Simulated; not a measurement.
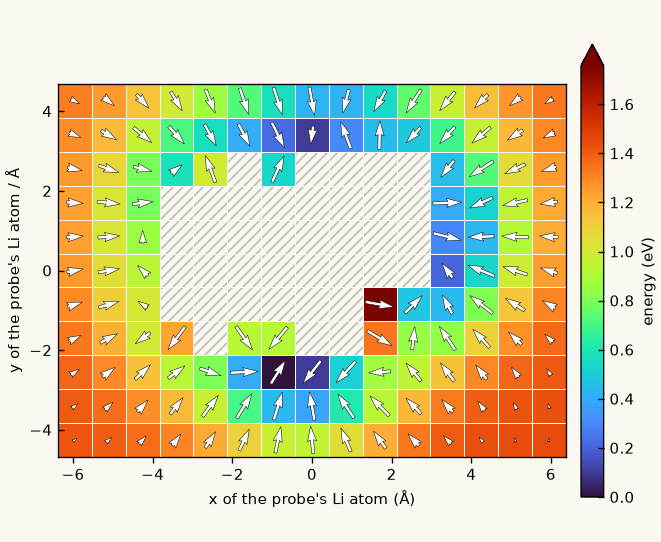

Energy landscape of CH₄O₂SSe (SMILES OC(O)(S)[SeH]) with the probe Li+. 
- The probe is moved over the molecule's main plane.
- Coordinates scanned: (1) x of the probe's Li atom; (2) y of the probe's Li atom.
- Nothing is relaxed (molecule and probe rigid).
- The scan uses a 15 × 11 grid. At 38 points there is no value (left out of the scan, as a rule where atoms come close).
- Points are written as (first, second).
- Energies are in eV, from the lowest grid point.
- Energies and slopes of some neighbouring points disagree (a jump in structure or state, or too coarse a mesh).
- Level of theory: RKS B3LYP-D4/def2-SVP.

In the figure: one coloured cell a grid point, arrows along the force (downhill), their lengths compressed, one colour for all values above the top of the scale, hatched blanks where no value was computed. 

**Where are the lowest and the highest points?**

The lowest grid point is at (−0.85 Å, −2.55 Å) [nearest 1 O at 2.09 Å]. The highest grid point, (1.70 Å, −0.85 Å) [nearest 1 H at 1.38 Å], lies 1.76 eV above the lowest.

The values on the grid:

| y of the probe's Li atom ↓, x of the probe's Li atom → | −5.95 | −5.10 | −4.25 | −3.40 | −2.55 | −1.70 | −0.85 | 0.00 | 0.85 | 1.70 | 2.55 | 3.40 | 4.25 | 5.10 | 5.95 |
| --- | --- | --- | --- | --- | --- | --- | --- | --- | --- | --- | --- | --- | --- | --- | --- |
| 4.25 | 1.32 | 1.25 | 1.14 | 1.00 | 0.86 | 0.72 | 0.57 | 0.43 | 0.42 | 0.55 | 0.75 | 0.98 | 1.15 | 1.27 | 1.33 |
| 3.40 | 1.29 | 1.17 | 0.97 | 0.71 | 0.56 | 0.40 | 0.22 | 0.10 | 0.30 | 0.44 | 0.49 | 0.69 | 0.97 | 1.18 | 1.30 |
| 2.55 | 1.26 | 1.08 | 0.79 | 0.58 | 1.00 | – | 0.53 | – | – | – | – | 0.45 | 0.72 | 1.06 | 1.26 |
| 1.70 | 1.24 | 1.02 | 0.78 | – | – | – | – | – | – | – | – | 0.39 | 0.51 | 0.95 | 1.22 |
| 0.85 | 1.24 | 1.02 | 0.86 | – | – | – | – | – | – | – | – | 0.30 | 0.43 | 0.92 | 1.21 |
| 0.00 | 1.26 | 1.05 | 0.94 | – | – | – | – | – | – | – | – | 0.21 | 0.53 | 0.99 | 1.25 |
| −0.85 | 1.30 | 1.11 | 1.01 | – | – | – | – | – | – | 1.76 | 0.47 | 0.44 | 0.81 | 1.13 | 1.31 |
| −1.70 | 1.34 | 1.20 | 1.00 | 1.23 | – | 0.93 | 0.92 | – | – | 1.34 | 0.84 | 0.84 | 1.10 | 1.28 | 1.37 |
| −2.55 | 1.38 | 1.30 | 1.15 | 0.94 | 0.80 | 0.40 | 0.00 | 0.10 | 0.51 | 0.88 | 0.95 | 1.15 | 1.30 | 1.38 | 1.41 |
| −3.40 | 1.40 | 1.36 | 1.29 | 1.17 | 0.97 | 0.70 | 0.44 | 0.38 | 0.61 | 0.94 | 1.18 | 1.33 | 1.40 | 1.43 | 1.43 |
| −4.25 | 1.42 | 1.40 | 1.37 | 1.31 | 1.22 | 1.09 | 0.98 | 0.95 | 1.05 | 1.21 | 1.33 | 1.41 | 1.44 | 1.44 | 1.44 |

Each point was launched as `dft run input.yaml --threads 1 --pin off --max-ram 2560MiB --backend cpu --events-out ev --progress --plain --runs-dir out`. The whole map (127 points run) took 20 min on 1 thread of Intel(R) Xeon(R) Platinum 8259CL CPU @ 2.50GHz (Skylake/Cascade Lake), with other jobs on the host.
